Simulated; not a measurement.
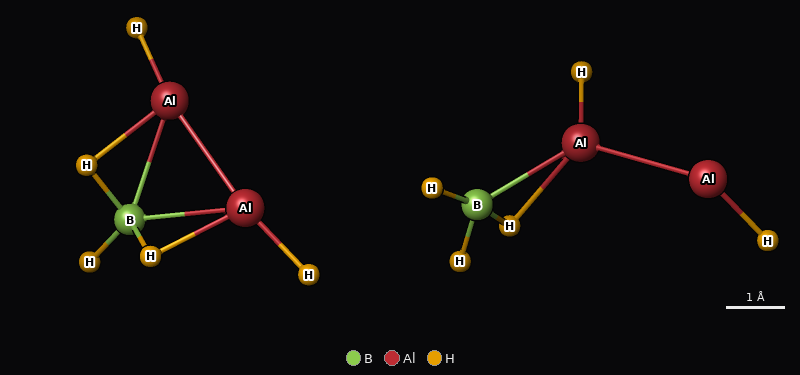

Two geometries of Al$_{2}$BH$_{5}$, drawn at one scale. One is the start of a relaxation, the other its converged end. Style: ball-and-stick. Shown at a tilt.

Method: RKS PBE-D4/def2-SVP. (force threshold 0.03 eV/Å; at most 250 steps)

Which of the two is the end point?

Answer. The left one is the relaxed one. After 24 geometry steps the energy has fallen by 356.7 kJ/mol. Largest force component: 2.1 eV/Å at the start, 0.025 eV/Å at the end. The largest move after the best rigid fit is that of an H atom, 2.02 Å. By element the largest moves are H 2.02 Å, Al 1.28 Å, B 1.03 Å. Among the contacts that change: Al–H 4.760 → 1.849 Å, Al–B 4.109 → 2.173 Å, Al–H 1.980 → 3.214 Å, Al–H 2.933 → 1.848 Å. New bonds form, among them: Al–H (4.76 → 1.85 Å). Among the angles between lasting bonds that change: Al–B–H 67.8° → 142.0°, B–Al–Al 121.5° → 57.0°, Al–B–H 122.7° → 58.2°. Cost: 21 s on 2 threads of Intel Xeon Platinum 8488C (shared host).
